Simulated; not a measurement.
# Simulated STM of 1 layer of PbS on Ag(100), part 3 of 3

Wanted: filled- and empty-state images of 1 layer of PbS on Ag(100).

Plane-wave DFT, PBE-D3(BJ), built-in PAW (the session's first sound run).

So far, work function, upper face (eV): step 2 (relaxing the slab, PBE D3(BJ)) 4.09; step 3 (images and spectra, PBE D3(BJ)) 4.15; step 4 (another functional: hamiltonian.xc = "lda") 4.48.

## Step 5: Another functional: hamiltonian.xc = "r2scan"

This step: plane-wave DFT, r2SCAN, built-in PAW; Tersoff-Hamann images, but for the change named below.

The geometry is kept and the functional is r2SCAN; other changes against the main runs: but for the change named below files, cutoff 420 → 500 and no dispersion term, which doesn't act on the electrons.

input.yaml

```yaml
crystal:
  lattice:
    - [4.20021428, 0.0, 0.0]
    - [0.0, 4.20021428, 0.0]
    - [0.0, 0.0, 25.735]
  atoms:
    - { symbol: Ag, position: [0.0, 0.5, 0.330289489] }
    - { symbol: Ag, position: [0.5, 0.0, 0.330289489] }
    - { symbol: Ag, position: [0.0, 0.0, 0.4097532543] }
    - { symbol: Ag, position: [0.5, 0.5, 0.4097532543] }
    - { symbol: Ag, position: [0.0, 0.5, 0.4863224838] }
    - { symbol: Ag, position: [0.5, 0.0, 0.4863224838] }
    - { symbol: Ag, position: [0.0, 0.0, 0.5582679496] }
    - { symbol: Ag, position: [0.5, 0.5, 0.5691763709] }
    - { symbol: S, position: [0.5, 0.5, 0.6672101315] }
    - { symbol: Pb, position: [0.0, 0.0, 0.6676914574] }
kpoints:
  mp_grid: { grid: [14, 14, 1] }
hamiltonian:
  xc: r2scan
scf:
  occupations: { method: fermi_dirac, width: 0.05 }
  convergence: { dr2_threshold: 1.0e-09 }
  n_extra_bands: 22
efield:
  axis: 3
  dipole_correction: true
  ramp_position: 0.97
  ramp_width: 0.06
output:
  band_densities: [{ e_range: [-0.7, 0] }, { e_range: [0, 0.7] }]
  write_potential: true
  write_density: true
  volumetric_format: npy
```

Command:

```sh
$ dft run input.yaml --threads 4 --pin off --max-ram 6144MiB --backend cpu --events-out ev --progress --plain --runs-dir out
```

Numbers of over 12 decimals in the logs are rounded to 6 here.

The log of the run:

```text
[...]
Crystal: 10 atoms, lattice volume = 454.012 Å³
Basis set: ecut = 500 eV, 11573 PW (Γ), exchange–correlation on 128×128×768 points (64 copies of the dense FFT grid, shifted against one another)
Bands: 108, of which v1, the nominal top of the filled ones, is band 86 counted from 1 (85 counted from 0)
Symmetry: 8 space group operations
[...]
k-points: 36 of 196
[...]
SCF iter   1: F=—  HF=-73657.361589 eV  |F-HF|=—  |Δ(HF+E_count)|=         —  Δρ=6.60e-3  dr2=3.49e-1  dr2_τ=9.54e-3  ethr=1.77e-3  p=-0.035 e·Å  D=-1.38e-2 V/Å  ΔV_dip=0.36 eV  dr2_dipole=9.96e-2  V_vac-E_F(+/−)=4.50/4.14 eV  ⟨swp⟩=6.6  Hψ=16032  notcnv=0  defer=322
[...]
SCF iter  15: F=-73657.340452 eV  HF=-73657.340452 eV  |F-HF|=5.82e-10  |Δ(HF+E_count)|=  1.31e-10  Δρ=9.13e-8  dr2=4.07e-10  dr2_τ=2.13e-12  ethr=1.00e-12  p=0.001 e·Å  D=3.93e-4 V/Å  ΔV_dip=-0.01 eV  dr2_dipole=1.13e-11  V_vac-E_F(+/−)=4.24/4.25 eV  ⟨swp⟩=6.1  Hψ=9837  notcnv=0
SCF 1 converged in 15 iterations: F = -73657.340452 eV  dr2 = 4.07e-10
[...]
SCF converged after 15 iterations
an eigenvalue changed by more than its tolerance at an iteration that met the thresholds in force, so the SCF went on 2 times, its first undamped step at iteration 12: the last check found none over its tolerance
Free energy (F): -73657.340452 eV
[...]
Internal energy: -73657.319237 eV  (E = F + TS)
E sigma→0 (E₀):  -73657.329845 eV
Entropy (-TS):   -0.021215 eV (-2.122 meV/atom)
Fermi energy:    3.670512 eV
Dipole field:    D = 0.000396 V/Å  (p = 0.000993 e·Å, saw-weighted, corrected)
Work function:   Φ+ = 4.2425 eV   Φ− = 4.2527 eV
[...]
--- Band table (eV; the first three rows and the last of 36) ---
  k-point 0: bands = [... 82 lower, 1.1436, 1.1436, 2.1322, 4.5127, 5.5104, 6.0077, 6.0077, 7.1374, ... 18 higher]
  k-point 1: bands = [... 82 lower, 1.1821, 1.2368, 2.2078, 4.5589, 5.3865, 5.6935, 6.1215, 7.1844, ... 18 higher]
  k-point 2: bands = [... 82 lower, 1.2904, 1.4888, 2.4094, 4.5230, 4.8061, 5.4114, 6.4434, 6.6706, ... 18 higher]
  k-point 35: bands = [... 82 lower, 2.8349, 3.0693, 3.0693, 3.1384, 3.8793, 3.9458, 3.9492, 3.9492, ... 18 higher]
--- Band densities, each state counted as filled ---
  window                                       electrons  max residual (eV)  cut levels
  e_range: [-0.7, 0]                            1.948980             1.7e-6           0
  e_range: [0, 0.7]                             1.479592             1.4e-5           0
```

It took 82 s on 4 threads of Intel Xeon Platinum 8559C (Emerald Rapids), shared host; peak memory 3.5 GiB.

Numbers from this step:

| Property | Result |
| --- | --- |
| energy at zero smearing | -73657.3298 eV |
| work function, upper face | 4.243 eV |
| dipole along the normal | 9.93e-4 e·Å |
| decay constant at -0.7 V | 1.318 Å⁻¹ |
| decay constant at +0.7 V | 1.154 Å⁻¹ |

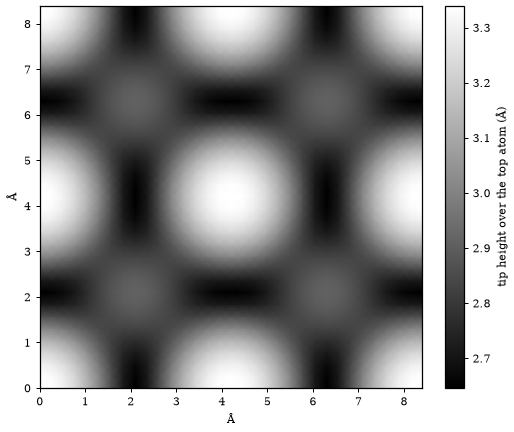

Tip height over the top atom over a1 and a2. Constant current at the density 1.052e-04 e/Å^3, sample bias -0.7 V. The cell is repeated, with its origin at the lower left corner.

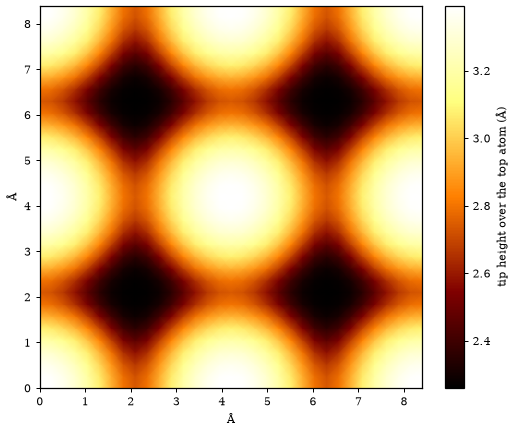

Tip height over the top atom over a1 and a2. Constant current at the density 1.488e-04 e/Å^3, sample bias +0.7 V. The cell is repeated, with its origin at the lower left corner.

The work function comes to 4.24 eV, +0.10 eV from the first level.

## Step 6: The same run with other settings

This step: plane-wave DFT, PBE-D3(BJ), built-in PAW; Tersoff-Hamann images.

A run with a changed input: it repeats the earlier run that gave the images with kpoints.mp_grid.grid from [14, 14, 1] to [4, 4, 1]; its output block differs too.

input.yaml, as its differences from that of step 5:

```diff
@@ -17,5 +17,6 @@
 kpoints:
-  mp_grid: { grid: [14, 14, 1] }
+  mp_grid: { grid: [4, 4, 1] }
 hamiltonian:
-  xc: r2scan
+  xc: pbe
+  dispersion: d3bj
 scf:
```

The log of the run:

```text
[...]
Crystal: 10 atoms, lattice volume = 454.012 Å³
Basis set: ecut = 420 eV, 8771 PW (Γ)
Bands: 108, of which v1, the nominal top of the filled ones, is band 86 counted from 1 (85 counted from 0)
Symmetry: 8 space group operations
[...]
k-points: 6 of 16
[...]
SCF iter   1: F=—  HF=-73536.266161 eV  |F-HF|=—  |Δ(HF+E_count)|=         —  Δρ=1.81e-3  dr2=3.75e-1  ethr=1.77e-3  p=-0.035 e·Å  D=-1.38e-2 V/Å  ΔV_dip=0.36 eV  dr2_dipole=2.14e-1  V_vac-E_F(+/−)=4.40/4.04 eV  ⟨swp⟩=6.8  Hψ=2717  notcnv=0  defer=44
[...]
SCF iter  13: F=-73536.255099 eV  HF=-73536.255099 eV  |F-HF|=1.75e-10  |Δ(HF+E_count)|=  8.59e-10  Δρ=2.58e-7  dr2=4.07e-10  ethr=1.00e-12  p=0.015 e·Å  D=5.87e-3 V/Å  ΔV_dip=-0.15 eV  dr2_dipole=9.71e-12  V_vac-E_F(+/−)=4.18/4.34 eV  ⟨swp⟩=13.7  Hψ=2981  notcnv=0
SCF 1 converged in 13 iterations: F = -73536.255099 eV  dr2 = 4.07e-10
[...]
SCF converged after 13 iterations
Free energy (F): -73536.255099 eV
[...]
Internal energy: -73536.233774 eV  (E = F + TS)
E sigma→0 (E₀):  -73536.244437 eV
Entropy (-TS):   -0.021325 eV (-2.132 meV/atom)
Fermi energy:    3.687625 eV
Dipole field:    D = 0.005870 V/Å  (p = 0.014728 e·Å, saw-weighted, corrected)
Work function:   Φ+ = 4.1841 eV   Φ− = 4.3352 eV
[...]
--- Band table (eV; the first three rows and the last of 6) ---
  k-point 0: bands = [... 82 lower, 1.3626, 1.3626, 2.1997, 4.4838, 5.4547, 5.8362, 5.8362, 6.8504, ... 18 higher]
  k-point 1: bands = [... 82 lower, 1.7636, 2.1559, 2.8739, 3.2110, 4.2665, 5.1741, 5.6871, 6.6777, ... 18 higher]
  k-point 2: bands = [... 82 lower, 1.8701, 2.3314, 2.5572, 3.2007, 3.5325, 4.4093, 5.0535, 5.2883, ... 18 higher]
  k-point 5: bands = [... 82 lower, 2.8680, 3.0889, 3.0889, 3.1543, 3.8363, 3.8363, 3.8381, 3.8754, ... 18 higher]
--- Band densities, each state counted as filled ---
  window                                       electrons  max residual (eV)  cut levels
  e_range: [-0.7, 0]                            2.375000             2.7e-6           0
  e_range: [0, 0.7]                             2.125000             8.6e-5           0
```

It took 5.5 s on 4 threads; peak memory 1.3 GiB; 21 s of CPU time.

```
                                    quantity  this run  earlier run  difference
              work function, upper face (eV)     4.184        4.146       0.038
              work function, lower face (eV)     4.335        4.308       0.028
               dipole along the normal (e·Å)   0.01473      0.01579     -0.0011
              decay constant at -0.7 V (Å⁻¹)     1.262        1.271     -0.0091
corrugation at -0.7 V, setpoint from 3 Å (Å)    0.7109       0.6920       0.019
              decay constant at +0.7 V (Å⁻¹)     1.070        1.108      -0.038
corrugation at +0.7 V, setpoint from 3 Å (Å)     1.489        1.105        0.38
```

What moves beyond 0.01 in its unit (for the dipole 0.5 % and 5e-5 e·Å, for corrugations under 0.1 Å a tenth of their size): corrugation at +0.7 V, setpoint from 3 Å (+0.384 Å), dipole along the normal (-0.00106 e·Å), work function, upper face (+0.0384 eV), decay constant at +0.7 V (-0.0376 Å⁻¹) and work function, lower face (+0.0276 eV), among others.

The change shows in the results, which are not taken further.

## Step 7: The same run with other settings

This step: plane-wave DFT, PBE-D3(BJ), built-in PAW; Tersoff-Hamann images, but for the change named below.

Another changed input: it repeats the earlier run that gave the images with kpoints.mp_grid.grid from [14, 14, 1] to [7, 7, 1] and hamiltonian.xc from pbe to revpbe; its output block differs too.

input.yaml, as its differences from that of step 6:

```diff
@@ -17,5 +17,5 @@
 kpoints:
-  mp_grid: { grid: [4, 4, 1] }
+  mp_grid: { grid: [7, 7, 1] }
 hamiltonian:
-  xc: pbe
+  xc: revpbe
   dispersion: d3bj
```

The log of the run:

```text
[...]
Crystal: 10 atoms, lattice volume = 454.012 Å³
Basis set: ecut = 420 eV, 8771 PW (Γ)
Bands: 108, of which v1, the nominal top of the filled ones, is band 86 counted from 1 (85 counted from 0)
Symmetry: 8 space group operations
[...]
k-points: 10 of 49
[...]
SCF iter   1: F=—  HF=-73599.303224 eV  |F-HF|=—  |Δ(HF+E_count)|=         —  Δρ=3.00e-3  dr2=3.05e-1  ethr=1.77e-3  p=-0.035 e·Å  D=-1.38e-2 V/Å  ΔV_dip=0.36 eV  dr2_dipole=1.72e-1  V_vac-E_F(+/−)=4.29/3.94 eV  ⟨swp⟩=6.4  Hψ=4400  notcnv=0  defer=86
[...]
SCF iter  11: F=-73599.287585 eV  HF=-73599.287585 eV  |F-HF|=3.06e-10  |Δ(HF+E_count)|=   3.90e-9  Δρ=3.80e-7  dr2=8.28e-10  ethr=1.00e-12  p=0.016 e·Å  D=6.23e-3 V/Å  ΔV_dip=-0.16 eV  dr2_dipole=9.34e-11  V_vac-E_F(+/−)=3.96/4.12 eV  ⟨swp⟩=14.1  Hψ=5909  notcnv=0
SCF 1 converged in 11 iterations: F = -73599.287585 eV  dr2 = 8.28e-10
[...]
SCF converged after 11 iterations
Free energy (F): -73599.287585 eV
[...]
Internal energy: -73599.271435 eV  (E = F + TS)
E sigma→0 (E₀):  -73599.279510 eV
Entropy (-TS):   -0.016150 eV (-1.615 meV/atom)
Fermi energy:    3.864906 eV
Dipole field:    D = 0.006243 V/Å  (p = 0.015663 e·Å, saw-weighted, corrected)
Work function:   Φ+ = 3.9552 eV   Φ− = 4.1159 eV
[...]
--- Band table (eV; the first three rows and the last of 10) ---
  k-point 0: bands = [... 82 lower, 1.4822, 1.4822, 2.3703, 4.6568, 5.5892, 6.0307, 6.0307, 6.9338, ... 18 higher]
  k-point 1: bands = [... 82 lower, 1.6221, 1.7853, 2.6501, 4.6482, 4.9190, 5.4925, 6.4622, 6.7054, ... 18 higher]
  k-point 2: bands = [... 82 lower, 1.9816, 2.4309, 2.9094, 3.2572, 4.1501, 5.1105, 5.9396, 6.5020, ... 18 higher]
  k-point 9: bands = [... 82 lower, 2.1219, 2.8462, 3.3298, 3.3880, 4.1360, 4.2072, 4.2352, 4.7636, ... 18 higher]
--- Band densities, each state counted as filled ---
  window                                       electrons  max residual (eV)  cut levels
  e_range: [-0.7, 0]                            2.285714             2.6e-6           0
  e_range: [0, 0.7]                             1.795918             9.9e-5           0
```

The job ended after 10 s (4 threads; peak memory 1.5 GiB; 39 s of CPU time).

| quantity | this run | earlier run | difference |
| --- | --- | --- | --- |
| work function, upper face (eV) | 3.955 | 4.146 | -0.19 |
| work function, lower face (eV) | 4.116 | 4.308 | -0.19 |
| dipole along the normal (e·Å) | 0.01566 | 0.01579 | -1.2e-4 |
| decay constant at -0.7 V (Å⁻¹) | 1.256 | 1.271 | -0.015 |
| corrugation at -0.7 V, setpoint from 3 Å (Å) | 0.6405 | 0.6920 | -0.052 |
| decay constant at +0.7 V (Å⁻¹) | 1.068 | 1.108 | -0.041 |
| corrugation at +0.7 V, setpoint from 3 Å (Å) | 1.185 | 1.105 | 0.080 |

What moves beyond 0.01 in its unit (for the dipole 0.5 % and 5e-5 e·Å, for corrugations under 0.1 Å a tenth of their size): work function, lower face (-0.192 eV), work function, upper face (-0.19 eV), corrugation at +0.7 V, setpoint from 3 Å (+0.0804 Å), corrugation at -0.7 V, setpoint from 3 Å (-0.0516 Å) and decay constant at +0.7 V (-0.0405 Å⁻¹), among others.

The change shows in the results, which are not taken further.

## Step 8: What came out

```json
{
  "work function": "4.15 eV",
  "filled states, sample bias -0.2 V, setpoint the mean density at 3 Å": "corrugation 0.71 Å, highest over Pb",
  "filled states, sample bias -0.2 V, setpoint the mean density at 4.5 Å": "corrugation 0.47 Å, highest over Pb",
  "filled states, sample bias -0.7 V, setpoint the mean density at 3 Å": "corrugation 0.69 Å, highest over Pb",
  "filled states, sample bias -0.7 V, setpoint the mean density at 4.5 Å": "corrugation 0.42 Å, highest over Pb",
  "filled states, sample bias -1.5 V, setpoint the mean density at 3 Å": "corrugation 0.52 Å, highest over Pb",
  "filled states, sample bias -1.5 V, setpoint the mean density at 4.5 Å": "corrugation 0.24 Å, highest over Pb",
  "empty states, sample bias +0.2 V, setpoint the mean density at 3 Å": "corrugation 0.80 Å, highest over Pb",
  "empty states, sample bias +0.2 V, setpoint the mean density at 4.5 Å": "corrugation 0.62 Å, highest over Pb",
  "empty states, sample bias +0.7 V, setpoint the mean density at 3 Å": "corrugation 1.1 Å, highest over Pb",
  "empty states, sample bias +0.7 V, setpoint the mean density at 4.5 Å": "corrugation 0.66 Å, highest over Pb",
  "empty states, sample bias +1.5 V, setpoint the mean density at 3 Å": "corrugation 1.1 Å, highest over Pb",
  "empty states, sample bias +1.5 V, setpoint the mean density at 4.5 Å": "corrugation 0.77 Å, highest over Pb"
}
```

In words: The bright spots lie over Pb in the filled states and over Pb in the empty states, with corrugations from 0.24 to 1.1 Å. Between 3 and 5 Å the density falls as exp(−2κz) with κ from 1.07 to 1.27 Å⁻¹, so the current drops by a factor of 8.6 to 13 per ångström. The Tersoff-Hamann model takes an s-wave tip and leaves out forces between tip and sample. The metal is strained in the plane to fit the layer, and one registry was run. Spin-orbit coupling is left out, which matters for the bands of elements this heavy.

[Logs are printed without paths, hosts, clocks, repeated set-up lines and the standing remarks that a program may print on its own settings, such as how far it seeks lower states.]

[Hosts, paths, dates, database ids (printed as entryN), source tags and the programs' standing remarks are cut or masked in the printed files.]
